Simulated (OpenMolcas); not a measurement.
# C2H7P (dimethylphosphine): B97-1/ANO-S-VDZP

What is the vertical ionisation energy of C2H7P (dimethylphosphine) at B97-1/ANO-S-VDZP? 

Program for the calculation: OpenMolcas 26.06.

## 1. The system as given

C2H7P: 10 atoms, total charge 0, spin state singlet. SMILES: `CPC`. The coordinates come from a GFN2-xTB relaxation.

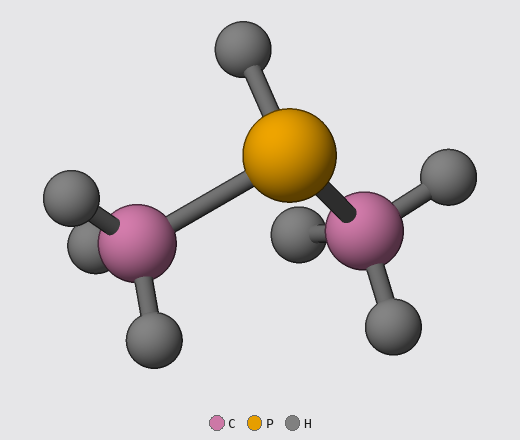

Viewed from a chosen angle; carbon pink, phosphorus amber, hydrogen grey.

## 2. The energy at B97-1/ANO-S-VDZP

job.input reads:

```
* C2H7P Kohn-Sham DFT

&GATEWAY
  Coord
  10
  bohr
  C     -1.76339793     1.05879465    -1.70413612
  P      1.24483819     1.65855593    -0.01587370
  C      1.21369550    -1.13882455     2.08999930
  H     -1.88932928    -0.89030667    -2.35063033
  H     -1.89403470     2.32955988    -3.31507095
  H     -3.33085016     1.45928431    -0.43163234
  H      2.78744052     0.55503146    -1.86822104
  H     -0.19532209    -0.84680517     3.56190698
  H      3.05612178    -1.32685230     2.98251695
  H      0.77083818    -2.85843753     1.05112236
  Basis=ANO-S-VDZP
  Group=NoSym

&SEWARD

&SCF
  KSDFT=HYB_GGA_XC_B97_1
  PrOrbitals=0
```

On the command line:

```
$ export MOLCAS_MEM=1860
$ pymolcas job.input > job.log
```

The log of the run:

```text
--- Start Module: gateway ---
[...]
--- Stop Module: gateway /rc=_RC_ALL_IS_WELL_ ---
--- Start Module: seward ---
[...]
      Basis functions           81
--- Stop Module: seward /rc=_RC_ALL_IS_WELL_ ---
[...]
--- Start Module: scf ---
[...]
       Convergence after  11 Iterations
[...]
::    Total KS-DFT energy                            -421.7347972700
[...]
      Total spin, S                                     0.0000000000
[...]
      Total electronic charge=   34.000000
      Total            charge=   -0.000000
[...]
      Dipole Moment (debye):
      Origin of the operator (angstrom)=    0.2667    0.4165    0.0321
                   X= -6.3116E-01               Y= -1.2329E+00               Z= -2.1817E-01           Total=  1.4021E+00
      Quadrupole Moment (debye*angstrom):
[...]
--- Stop Module: scf /rc=_RC_ALL_IS_WELL_ ---
[...]
```

It took 13 s on 1 thread of Arm Neoverse V1, shared host; peak memory 0.45 GiB.

## 3. The doublet cation, same level

job.input reads:

```
* C2H7P Kohn-Sham DFT
>>> EXPORT MOLCAS_PRINT=2
&GATEWAY
Coord
10
bohr
C     -1.76339793     1.05879465    -1.70413612
P      1.24483819     1.65855593    -0.01587370
C      1.21369550    -1.13882455     2.08999930
H     -1.88932928    -0.89030667    -2.35063033
H     -1.89403470     2.32955988    -3.31507095
H     -3.33085016     1.45928431    -0.43163234
H      2.78744052     0.55503146    -1.86822104
H     -0.19532209    -0.84680517     3.56190698
H      3.05612178    -1.32685230     2.98251695
H      0.77083818    -2.85843753     1.05112236
Basis = ANO-S-VDZP
Group = NoSym
&SEWARD
&SCF
UHF
Charge = 1
Spin = 2
KSDFT = HYB_GGA_XC_B97_1
PrOrbitals = 0
```

On the command line:

```
$ export MOLCAS_MEM=1860
$ pymolcas job.input > job.log
```

The log of the run:

```text
--- Start Module: gateway ---
[...]
--- Stop Module: gateway /rc=_RC_ALL_IS_WELL_ ---
--- Start Module: seward ---
[...]
      Basis functions           81
--- Stop Module: seward /rc=_RC_ALL_IS_WELL_ ---
[...]
--- Start Module: scf ---
[...]
       Convergence after  15 Iterations
[...]
::    Total KS-DFT energy                            -421.4037870157
[...]
      Total spin, S                                     0.5010073024
[...]
      Total electronic charge=   33.000000
      Total            charge=    1.000000
[...]
      Dipole Moment (debye):
      Origin of the operator (angstrom)=    0.2667    0.4165    0.0321
                   X=  7.8573E-02               Y= -2.2631E-01               Z= -1.9192E-01           Total=  3.0696E-01
      Center of Charge (angstrom)
[...]
--- Stop Module: scf /rc=_RC_ALL_IS_WELL_ ---
[...]
```

Run time: 21 s. Hardware: 1 thread of Arm Neoverse V1, shared host; peak memory 0.45 GiB.

## 4. What came out

At B97-1/ANO-S-VDZP:

```
                                          quantity          value
                       singlet C2H7P: total energy  -421.73480 Eh
                      singlet C2H7P: dipole moment         1.40 D
                        singlet C2H7P: HOMO energy       -6.50 eV
                        singlet C2H7P: LUMO energy        0.57 eV
                      singlet C2H7P: HOMO–LUMO gap        7.06 eV
                      doublet cation: total energy  -421.40379 Eh
doublet cation: HOMO energy (highest over α and β)      -14.80 eV
 doublet cation: LUMO energy (lowest over α and β)      -11.57 eV
                              doublet cation: ⟨S²⟩          0.752
vertical ionisation energy (to the doublet cation)       9.007 eV
```

**Reading.** Removing an electron at fixed nuclei costs 9.01 eV (208 kcal/mol). −ε(HOMO) before ionisation, 6.50 eV, is 2.51 eV below this ionisation energy. Mulliken charges (doublet cation) run from -0.21 on C1 to +0.26 on P2.
